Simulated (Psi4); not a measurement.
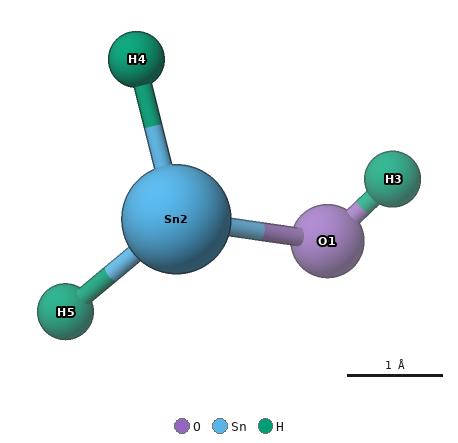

Figure 1. The structure (ball-and-stick view, seen at a tilt; atoms are numbered from 1 in the order of the input). Sticks mark near contacts. Bond lengths as drawn: H–O 0.96 Å, H–Sn 1.72 to 1.73 Å and O–Sn 1.98 Å.

**Single-point calculation, with input and output: SnH3O**

The run: single-point calculation of SnH3O, multiplicity 2. Method and program: PBE/def2-TZVP, UKS, core potentials def2 (Psi4 1.11).

The geometry comes from this level: PBE0-D4/def2-TZVP.

### Input (calc.py)
```python
import psi4

psi4.set_memory('1600 MB')
psi4.set_num_threads(1)
psi4.set_output_file('psi4.out', False)

mol = psi4.geometry("""
0 2
O      0.707400    -0.732900     0.861900
Sn     0.104500     0.308800    -0.705500
H      0.368600    -1.631300     0.873200
H     -1.606800     0.061300    -0.845900
H      0.476300     1.920400    -0.224900
units angstrom
symmetry c1
""")

psi4.set_options({
    'basis': 'def2-TZVP',
    'reference': 'uks',
    'scf_type': 'df',
    'orbital_optimizer_package': 'ooo',
})

E, wfn = psi4.energy('pbe', return_wfn=True)
print('E =', round(E, 9))
```

Launched with:
```bash
python calc.py
```

### Log
```
Psi4 1.11 release

   => Loading Basis Set <=

    Name: DEF2-TZVP
    Role: ORBITAL
    Keyword: BASIS

    !!!  WARNING: ECP capability is in beta. Please check occupations closely.  !!!

         ---------------------------------------------------------
                                   SCF
                              UKS Reference
                        1 Threads,   1525 MiB Core
         ---------------------------------------------------------

  ==> Geometry <==

    Molecular point group: c1
    Full point group: C1

    Geometry (in Angstrom), charge = 0, multiplicity = 2:

       Center              X                  Y                   Z               Mass
    ------------   -----------------  -----------------  -----------------  -----------------
         O            0.541285527289    -0.917582980265     1.373013088979    15.994914619570
         SN          -0.061614472711     0.124117019735    -0.194386911021   119.902201630000
         H            0.202485527289    -1.815982980265     1.384313088979     1.007825032230
         H           -1.772914472711    -0.123382980265    -0.334786911021     1.007825032230
         H            0.310185527289     1.735717019735     0.286213088979     1.007825032230

  Running in c1 symmetry.

  Rotational constants: A =      2.67220  B =      0.27124  C =      0.25762 [cm^-1]
  Rotational constants: A =  80110.45078  B =   8131.61568  C =   7723.16888 [MHz]
  Nuclear repulsion =   73.023538425356065

  Charge       = 0
  Multiplicity = 2
  Electrons    = 33
  Nalpha       = 17
  Nbeta        = 16

  ==> Algorithm <==

  SCF Algorithm Type is DF.
  DIIS enabled.
  MOM disabled.
  Fractional occupation disabled.
  Guess Type is SAD.
  Energy threshold   = 1.00e-06
  Density threshold  = 1.00e-06
  Integral threshold = 1.00e-12

  ==> Primary Basis <==

  Basis Set: DEF2-TZVP
    Blend: DEF2-TZVP
    Number of shells: 39
    Number of basis functions: 99
    Number of Cartesian functions: 113
    Spherical Harmonics?: true
    Max angular momentum: 3

  Core potential: DEF2-TZVP
    Number of shells: 4
    Number of ECP primitives: 18
    Number of ECP core electrons: 28
    Max angular momentum: 3

  ==> DFT Potential <==

   => LibXC <=

    Version 7.1.2

   => Composite Functional: PBE <=

    PBE GGA Exchange-Correlation Functional

    Deriv               =              1
    GGA                 =           TRUE
    Meta                =          FALSE

    Exchange Hybrid     =          FALSE
    MP2 Hybrid          =          FALSE

   => Exchange Functionals <=

    1.0000     XC_GGA_X_PBE

   => Correlation Functionals <=

    1.0000     XC_GGA_C_PBE

   => LibXC Density Thresholds  <==

    XC_GGA_C_PBE:  1.00E-12
    XC_GGA_X_PBE:  1.00E-15

   => Molecular Quadrature <=

    Radial Scheme          =       TREUTLER
    Pruning Scheme         =           NONE
    Nuclear Scheme         =       TREUTLER

    Blocking Scheme        =         OCTREE
    BS radius alpha        =              1
    Pruning alpha          =              1
    Radial Points          =             75
    Spherical Points       =            302
    Total Points           =         109529
    Total Blocks           =            888
    Max Points             =            255
    Max Functions          =             99
    Weights Tolerance      =       1.00E-15

   => Loading Basis Set <=

    Name: (DEF2-TZVP AUX)
    Role: JKFIT
    Keyword: DF_BASIS_SCF

  ==> Integral Setup <==

  DFHelper Memory: AOs need 0.029 GiB; user supplied 0.861 GiB.
  SCF_SUBTYPE=INCORE selected. In-core MEM_DF algorithm will be used.
  Using in-core AOs.

  ==> MemDFJK: Density-Fitted J/K Matrices <==

    J tasked:                   Yes
    K tasked:                    No
    wK tasked:                   No
    Memory [MiB]:               882
    Algorithm:                 Core
    Schwarz Cutoff:           1E-12
    Mask sparsity (%):       0.3061
    Fitting Condition:        1E-10

   => Auxiliary Basis Set <=

  Basis Set: (DEF2-TZVP AUX)
    Blend: DEF2-UNIVERSAL-JKFIT
    Number of shells: 89
    Number of basis functions: 349
    Number of Cartesian functions: 462
    Spherical Harmonics?: true
    Max angular momentum: 5

  Cached 100.0% of DFT collocation blocks in 0.256 [GiB].

  Minimum eigenvalue in the overlap matrix is 3.7891319794E-03.
  Reciprocal condition number of the overlap matrix is 7.2898746883E-04.
    Using symmetric orthogonalization.

  ==> Pre-Iterations <==

  SCF Guess: Superposition of Atomic Densities via on-the-fly atomic UHF (no occupation information).

 WARNING: Atomic UHF is not converging! Try casting from a smaller basis or call Rob at CCMST.
   -------------------------
    Irrep   Nso     Nmo
   -------------------------
     A         99      99
   -------------------------
    Total      99      99
   -------------------------

  ==> Iterations <==

                           Total Energy        Delta E     RMS |[F,P]|

   @DF-UKS iter SAD:  -289.92106456318373   -2.89921e+02   0.00000e+00
   @DF-UKS iter   1:  -290.83339595204870   -2.90833e+02   1.02864e-02 ADIIS+DIIS
   @DF-UKS iter   2:  -290.83339595204870    0.00000e+00   2.51140e-02 EDIIS+DIIS
   @DF-UKS iter   3:  -291.02199338286846   -1.88597e-01   6.99583e-03 EDIIS+DIIS
   @DF-UKS iter   4:  -291.23346018462831   -2.11467e-01   1.13816e-03 ADIIS+DIIS
   @DF-UKS iter   5:  -291.23859690180763   -5.13672e-03   7.30023e-04 ADIIS+DIIS
   @DF-UKS iter   6:  -291.24180116864386   -3.20427e-03   1.70439e-04 ADIIS+DIIS
   @DF-UKS iter   7:  -291.24191304390490   -1.11875e-04   5.74901e-05 DIIS
   @DF-UKS iter   8:  -291.24192421749387   -1.11736e-05   2.76607e-05 DIIS
   @DF-UKS iter   9:  -291.24192747366118   -3.25617e-06   2.27072e-06 DIIS
   @DF-UKS iter  10:  -291.24192750398493   -3.03237e-08   1.51738e-06 DIIS
   @DF-UKS iter  11:  -291.24192751640487   -1.24199e-08   6.71487e-07 Converged
  Energy and wave function converged.

  ==> Post-Iterations <==

   Electrons on quadrature grid:
      Nalpha   =   17.0000034252 ; deviation = 3.425e-06
      Nbeta    =   16.0000031981 ; deviation = 3.198e-06
      Ntotal   =   33.0000066233 ; deviation = 6.623e-06

   @Spin Contamination Metric:   1.480366992E-03
   @S^2 Expected:                7.500000000E-01
   @S^2 Observed:                7.514803670E-01
   @S   Expected:                5.000000000E-01
   @S   Observed:                5.000000000E-01

    Orbital Energies [Eh]
    ---------------------

    Alpha Occupied:

       1A    -18.744654     2A     -4.897347     3A     -3.279841
       4A     -3.277203     5A     -3.275553     6A     -0.960590
       7A     -0.943221     8A     -0.942384     9A     -0.939774
      10A     -0.939268    11A     -0.870605    12A     -0.477519
      13A     -0.393812    14A     -0.308136    15A     -0.291594
      16A     -0.268270    17A     -0.185094

    Alpha Virtual:

      18A     -0.050402    19A     -0.004155    20A      0.010846
      21A      0.047835    22A      0.074779    23A      0.076605
      24A      0.107730    25A      0.139147    26A      0.162034
      27A      0.172932    28A      0.217249    29A      0.269450
      30A      0.302115    31A      0.320814    32A      0.357136
      33A      0.405152    34A      0.480166    35A      0.491001
      36A      0.571449    37A      0.615681    38A      0.628918
      39A      0.632986    40A      0.638241    41A      0.657199
      42A      0.704309    43A      0.720907    44A      0.750825
      45A      0.846428    46A      0.891925    47A      0.914932
      48A      1.026938    49A      1.030909    50A      1.038796
      51A      1.092038    52A      1.107490    53A      1.236394
      54A      1.423027    55A      1.546386    56A      1.562489
      57A      1.622914    58A      1.634782    59A      1.642625
      60A      1.693466    61A      1.809103    62A      2.016043
      63A      2.030632    64A      2.046702    65A      2.124614
      66A      2.175758    67A      2.228386    68A      2.250190
      69A      2.271695    70A      2.282864    71A      2.319516
      72A      2.342877    73A      2.367449    74A      2.546513
      75A      2.554495    76A      2.563304    77A      2.690914
      78A      2.734618    79A      3.031581    80A      3.404028
      81A      3.676534    82A      5.007014    83A      5.021353
      84A      5.057304    85A      5.081426    86A      5.284145
      87A      5.322994    88A      6.046267    89A      6.201074
      90A      6.289853    91A      6.300840    92A      6.576350
      93A      6.843636    94A     36.081816    95A     36.663043
      96A     36.734537    97A     36.805643    98A     42.961968
      99A    113.439398

    Beta Occupied:

       1A    -18.741466     2A     -4.896120     3A     -3.277032
       4A     -3.276488     5A     -3.274967     6A     -0.957416
       7A     -0.940045     8A     -0.937913     9A     -0.936834
      10A     -0.936702    11A     -0.864680    12A     -0.468593
      13A     -0.386320    14A     -0.298294    15A     -0.278346
      16A     -0.260223

    Beta Virtual:

      17A     -0.147069    18A     -0.040936    19A      0.007330
      20A      0.028920    21A      0.053909    22A      0.082243
      23A      0.091921    24A      0.123881    25A      0.154180
      26A      0.171738    27A      0.192418    28A      0.232496
      29A      0.282325    30A      0.313565    31A      0.331626
      32A      0.367662    33A      0.412187    34A      0.487167
      35A      0.494600    36A      0.577408    37A      0.628090
      38A      0.636653    39A      0.654220    40A      0.661229
      41A      0.673332    42A      0.713218    43A      0.740136
      44A      0.761828    45A      0.861205    46A      0.912286
      47A      0.934057    48A      1.040687    49A      1.043283
      50A      1.058115    51A      1.108862    52A      1.118389
      53A      1.240310    54A      1.426429    55A      1.563677
      56A      1.569733    57A      1.633978    58A      1.652294
      59A      1.657750    60A      1.702841    61A      1.816220
      62A      2.023748    63A      2.038474    64A      2.060533
      65A      2.133899    66A      2.183287    67A      2.237049
      68A      2.260324    69A      2.280088    70A      2.291421
      71A      2.324670    72A      2.352298    73A      2.378235
      74A      2.554858    75A      2.565786    76A      2.571677
      77A      2.704562    78A      2.742900    79A      3.038180
      80A      3.413259    81A      3.679670    82A      5.014076
      83A      5.028982    84A      5.066462    85A      5.089928
      86A      5.290343    87A      5.326738    88A      6.052748
      89A      6.212646    90A      6.300801    91A      6.310997
      92A      6.584474    93A      6.847153    94A     36.083173
      95A     36.667793    96A     36.735088    97A     36.806927
      98A     42.965618    99A    113.439915

    Final Occupation by Irrep:
              A
    DOCC [    16 ]
    SOCC [     1 ]
    NA   [    17 ]
    NB   [    16 ]

  @DF-UKS Final Energy:  -291.24192751640504

   => Energetics <=

    Nuclear Repulsion Energy =             73.0235384253560653
    One-Electron Energy =                -627.3785461522809328
    Two-Electron Energy =                 290.7567641217526102
    DFT Exchange-Correlation Energy =     -27.6436839112327490
    Empirical Dispersion Energy =           0.0000000000000000
    VV10 Nonlocal Energy =                  0.0000000000000000
    Total Energy =                       -291.2419275164050418

  UHF NO Occupations:
  HONO-2 :   15  A 1.9998739
  HONO-1 :   16  A 1.9995902
  HONO-0 :   17  A 1.0000000
  LUNO+0 :   18  A 0.0004098
  LUNO+1 :   19  A 0.0001261
  LUNO+2 :   20  A 0.0000843
  LUNO+3 :   21  A 0.0000545

Computation Completed

Properties will be evaluated at   0.000000,   0.000000,   0.000000 [a0]

Properties computed using the SCF density matrix

 Multipole Moments:

 ------------------------------------------------------------------------------------
     Multipole            Electronic (a.u.)      Nuclear  (a.u.)        Total (a.u.)
 ------------------------------------------------------------------------------------

 L = 1.  Multiply by 2.5417464519 to convert [e a0] to [Debye]
 Dipole X            :         -3.5231660            3.2399778           -0.2831882
 Dipole Y            :          8.8352234           -9.0966471           -0.2614237
 Dipole Z            :        -15.6684920           15.1996945           -0.4687975
 Magnitude           :                                                    0.6068847

 ------------------------------------------------------------------------------------

	total time  =          9 seconds =       0.15 minutes
```

### Standard output
```
E = -291.241927516
```

### Key numbers

```tsv
quantity	value
outcome	converged
total energy	−291.241928 hartree
basis functions	99
⟨S²⟩	0.751
dipole moment	1.54 D
hardware	1 thread of AMD EPYC (Zen 3), 192 GiB of memory available, shared host
wall time	9.9 s
peak memory	0.46 GiB
```
